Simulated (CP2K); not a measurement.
# P2H4 (diphosphine) at r2SCAN/aug-cc-pVDZ

What is the energy change on altering one bond length of P2H4 (diphosphine) at r2SCAN/aug-cc-pVDZ? 

The results are computed with CP2K 2026.2.

3 further runs of the same task are left out: 2 that didn't finish, 1 set aside as unsound or not needed.

**1. The structure to begin with**

P2H4: 6 atoms, total charge 0, spin state singlet. SMILES: `PP`. Geometry: relaxed at PBE0-D4/def2-TZVP. This is one conformer, not always the lowest.

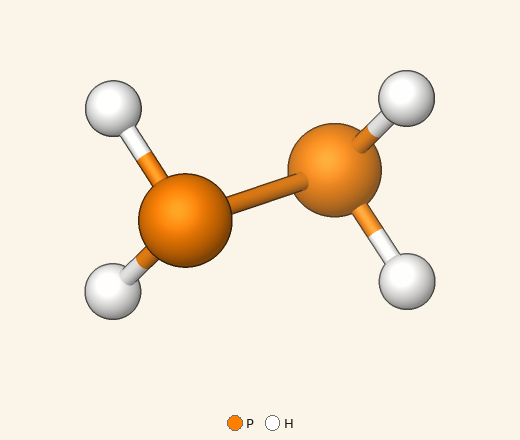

Viewed from a chosen angle; phosphorus orange, hydrogen white.

**2. The energy at r2SCAN/aug-cc-pVDZ**

gas.inp reads:

```
&GLOBAL
   PROJECT gas
   RUN_TYPE ENERGY
   PRINT_LEVEL MEDIUM
&END GLOBAL

&FORCE_EVAL
   METHOD QUICKSTEP
   &DFT
      BASIS_SET_FILE_NAME ./aug_cc_pvdz.basis
      POTENTIAL_FILE_NAME POTENTIAL
      &QS
         METHOD GAPW
         EPS_DEFAULT 1.0E-10
      &END QS
      &MGRID
         CUTOFF 280
         REL_CUTOFF 50
         NGRIDS 4
      &END MGRID
      &POISSON
         PERIODIC NONE
         POISSON_SOLVER MULTIPOLE
      &END POISSON
      &SCF
         SCF_GUESS ATOMIC
         EPS_SCF 1.0E-07
         MAX_SCF 100
         ADDED_MOS 5
         &DIAGONALIZATION
            ALGORITHM STANDARD
         &END DIAGONALIZATION
         &MIXING
            METHOD PULAY_MIXING
            ALPHA 0.3
            NBUFFER 8
         &END MIXING
      &END SCF
      &XC
         &XC_FUNCTIONAL
            &MGGA_X_R2SCAN
            &END MGGA_X_R2SCAN
            &MGGA_C_R2SCAN
            &END MGGA_C_R2SCAN
         &END XC_FUNCTIONAL
      &END XC
      &PRINT
         &MOMENTS
            PERIODIC F
            REFERENCE COM
            MAX_MOMENT 1
         &END MOMENTS
         &MO ON
            ENERGIES T
            OCCUPATION_NUMBERS T
            NDIGITS 6
            &EACH
               QS_SCF 0
            &END EACH
            ADD_LAST NUMERIC
         &END MO
         &LOWDIN ON
         &END LOWDIN
         &HIRSHFELD OFF
         &END HIRSHFELD
      &END PRINT
   &END DFT
   &SUBSYS
      &CELL
         ABC 9.7 11.6 10.8
         PERIODIC NONE
      &END CELL
      &COORD
         P      5.217950     4.749700     5.316650
         P      4.487650     6.847600     5.477050
         H      4.355850     4.276900     6.343950
         H      4.280750     4.405600     4.304050
         H      5.355650     7.323100     4.456050
         H      5.419250     7.188100     6.495950
      &END COORD
      &KIND P
         BASIS_SET aug-cc-pVDZ
         POTENTIAL ALL
         LEBEDEV_GRID 194
         RADIAL_GRID 100
      &END KIND
      &KIND H
         BASIS_SET aug-cc-pVDZ
         POTENTIAL ALL
         LEBEDEV_GRID 194
         RADIAL_GRID 100
      &END KIND
   &END SUBSYS
&END FORCE_EVAL
```

Launch:

```sh
$ OMP_NUM_THREADS=1 cp2k.psmp -i gas.inp > gas.out 2>&1
```

Log, shortened:

```text
CP2K| version string:                                       CP2K version 2026.2
[...]
 GLOBAL| Method name                                                        CP2K
[...]
 GLOBAL| Run type                                                         ENERGY
[...]
 DFT| Spin restricted Kohn-Sham (RKS) calculation                            RKS
 DFT| Multiplicity                                                             1
[...]
 DFT| Charge                                                                   0
[...]
 FUNCTIONAL| MGGA_X_R2SCAN:
[...]
 FUNCTIONAL| MGGA_C_R2SCAN:
[...]
 QS| Method:                                                                GAPW
[...]
 QS| Density cutoff [a.u.]:                                                140.0
[...]
 QS| Relative density cutoff [a.u.]:                                        25.0
[...]
                             - Atoms:                                          6
[...]
                             - Spherical basis functions:                     90
[...]
 Number of electrons:                                                         34
[...]
     1 NoMix/Diag. 0.30E+00    1.6     0.91786159      -685.1603549689 -6.85E+02
[...]
    26 Pulay/Diag. 0.30E+00    1.8     0.00000005      -685.0421000899  5.84E-09
  *** SCF run converged in    26 steps ***
[...]
  Overlap energy of the core charge distribution:               0.00000032606270
  Self energy of the core charge distribution:               -300.85737559883847
  Core Hamiltonian energy:                                   -385.55072703154940
  Hartree energy:                                              79.63025466756693
  Exchange-correlation energy:                                -10.44983404621168
[...]
                     Mulliken Population Analysis
 #  Atom  Element  Kind  Atomic population                           Net charge
       1     P        1         15.823002                             -0.823002
       2     P        1         15.822262                             -0.822262
       3     H        2          0.588801                              0.411199
       4     H        2          0.588228                              0.411772
       5     H        2          0.589446                              0.410554
       6     H        2          0.588260                              0.411740
 # Total charge                             34.000000                 -0.000000
[...]
  Dipole moment [Debye]
    X= -0.8260394E-04 Y= -0.4399737E-03 Z=  0.3778549E-02  Total=      0.0038050
 ENERGY| Total FORCE_EVAL ( QS ) energy [hartree]           -685.042100089906285
[...]
```

Wall time 49 s (1 thread of Arm Neoverse V2, shared host); peak memory 1.1 GiB.

**3. The distorted shape, same level**

molecule.inp reads:

```
&force_eval
    method QUICKSTEP
    &dft
        basis_set_file_name ./aug_cc_pvdz.basis
        potential_file_name POTENTIAL
        &qs
            method GAPW
            eps_default 1.0E-10
        &end qs
        &mgrid
            cutoff 280
            rel_cutoff 50
            ngrids 4
        &end mgrid
        &poisson
            periodic NONE
            poisson_solver MULTIPOLE
        &end poisson
        &scf
            scf_guess ATOMIC
            eps_scf 1.0E-07
            max_scf 100
            added_mos 5
            &diagonalization
                algorithm STANDARD
            &end diagonalization
            &mixing
                method BROYDEN_MIXING
                alpha 0.2
                nbuffer 4
            &end mixing
        &end scf
        &xc
            &xc_functional
                &mgga_x_r2scan
                &end mgga_x_r2scan
                &mgga_c_r2scan
                &end mgga_c_r2scan
            &end xc_functional
        &end xc
        &print
            &moments
                periodic F
                reference COM
                max_moment 1
            &end moments
            &mo ON
                energies T
                occupation_numbers T
                ndigits 6
                &each
                    qs_scf 0
                &end each
                add_last NUMERIC
            &end mo
            &lowdin ON
            &end lowdin
            &hirshfeld OFF
            &end hirshfeld
            &mo_molden ON
                ndigits 8
            &end mo_molden
        &end print
    &end dft
    &subsys
        &cell
            abc 9.9 11.6 10.9
            periodic NONE
        &end cell
        &coord
            P      0.505674    -0.997187     0.069583
            P     -0.224626     1.100713     0.229983
            H     -0.356426    -1.469987     1.096883
            H     -0.572100    -1.392900    -1.094900
            H      0.643374     1.576213    -0.791017
            H      0.706974     1.441213     1.248883
        &end coord
        &topology
            &center_coordinates
            &end center_coordinates
        &end topology
        &kind P
            basis_set aug-cc-pVDZ
            potential ALL
            lebedev_grid 194
            radial_grid 100
        &end kind
        &kind H
            basis_set aug-cc-pVDZ
            potential ALL
            lebedev_grid 194
            radial_grid 100
        &end kind
    &end subsys
&end force_eval

&global
    project_name molecule
    run_type ENERGY
    print_level MEDIUM
&end global
```

Launch:

```sh
$ OMP_NUM_THREADS=1 cp2k.psmp molecule.inp > molecule.out
```

Log, shortened:

```text
CP2K| version string:                                       CP2K version 2026.2
[...]
 GLOBAL| Method name                                                        CP2K
[...]
 GLOBAL| Run type                                                         ENERGY
[...]
 DFT| Spin restricted Kohn-Sham (RKS) calculation                            RKS
 DFT| Multiplicity                                                             1
[...]
 DFT| Charge                                                                   0
[...]
 FUNCTIONAL| MGGA_X_R2SCAN:
[...]
 FUNCTIONAL| MGGA_C_R2SCAN:
[...]
 QS| Method:                                                                GAPW
[...]
 QS| Density cutoff [a.u.]:                                                140.0
[...]
 QS| Relative density cutoff [a.u.]:                                        25.0
[...]
                             - Atoms:                                          6
[...]
                             - Spherical basis functions:                     90
[...]
 Number of electrons:                                                         34
[...]
     1 NoMix/Diag. 0.20E+00    1.6     0.91271575      -685.0985918875 -6.85E+02
[...]
    48 Broy./Diag. 0.20E+00    1.8     0.00000008      -685.0312940021 -1.71E-08
  *** SCF run converged in    48 steps ***
[...]
  Overlap energy of the core charge distribution:               0.00000024500466
  Self energy of the core charge distribution:               -300.85737559883847
  Core Hamiltonian energy:                                   -385.65504511847570
  Hartree energy:                                              79.73027326761698
  Exchange-correlation energy:                                -10.40556747693591
[...]
  Dipole moment [Debye]
    X=  0.1215567E+00 Y=  0.9165030E-01 Z=  0.1761561E+00  Total=      0.2328235
 ENERGY| Total FORCE_EVAL ( QS ) energy [hartree]           -685.031294002076265
[...]
```

Wall time 89 s (1 thread of Arm Neoverse V2, shared host); peak memory 0.99 GiB.

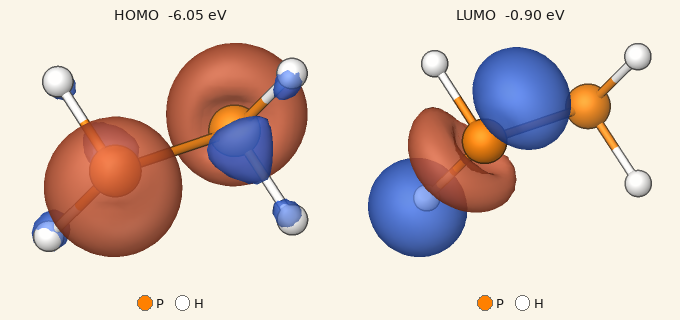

Frontier orbitals of this run, surfaces at ±0.2 Å^-3/2.

**4. What came out**

Level: r2SCAN/aug-cc-pVDZ.

| quantity | value |
| --- | --- |
| first shape: total energy | -685.04210 Eh |
| first shape: dipole moment | 0.00 D |
| first shape: HOMO energy | -6.01 eV |
| first shape: LUMO energy | -0.78 eV |
| first shape: HOMO–LUMO gap | 5.23 eV |
| distorted shape: total energy | -685.03129 Eh |
| distorted shape: dipole moment | 0.23 D |
| distorted shape: HOMO energy | -6.05 eV |
| distorted shape: LUMO energy | -0.90 eV |
| distorted shape: HOMO–LUMO gap | 5.15 eV |
| energy change with the P1–H4 bond stretched from 1.422 to 1.635 Å | 0.294 eV |

What this shows: With the P1–H4 bond stretched from 1.422 to 1.635 Å the energy rises by 0.29 eV (6.8 kcal/mol). The first shape isn't relaxed at this level, so the change isn't measured from a minimum.
